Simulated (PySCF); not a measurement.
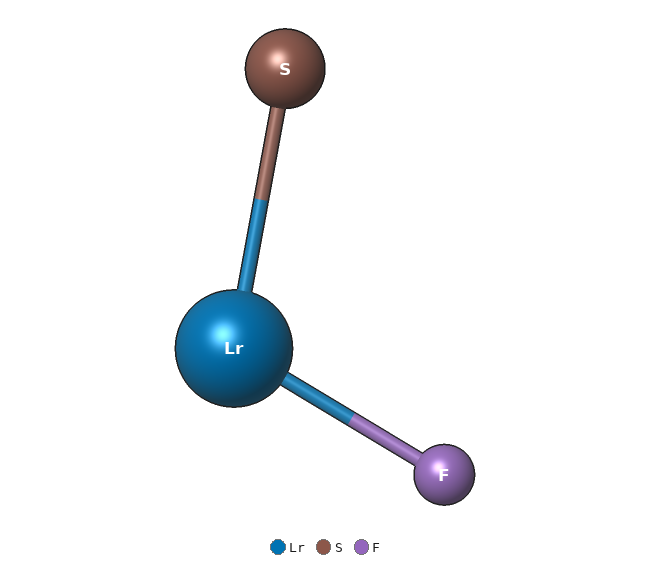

All atoms lie in one plane, which faces the viewer. The species is neutral and a spin singlet. Computed geometry: PBE0/RSC97/def2-SVP with core potentials optimisation.

Q: Which symmetry elements does this geometry have?

A: It has 1 mirror plane, so the point group is Cs. The group has 2 operations. The geometry is achiral, and symmetry allows a dipole moment.

The search tried a few shapes and spins; others may lie lower.

Time and hardware: the calculation behind this (3 atoms in its input) took 77 s of wall time on 2 threads of Arm Neoverse V2. The host was shared with other jobs, which can slow a run.
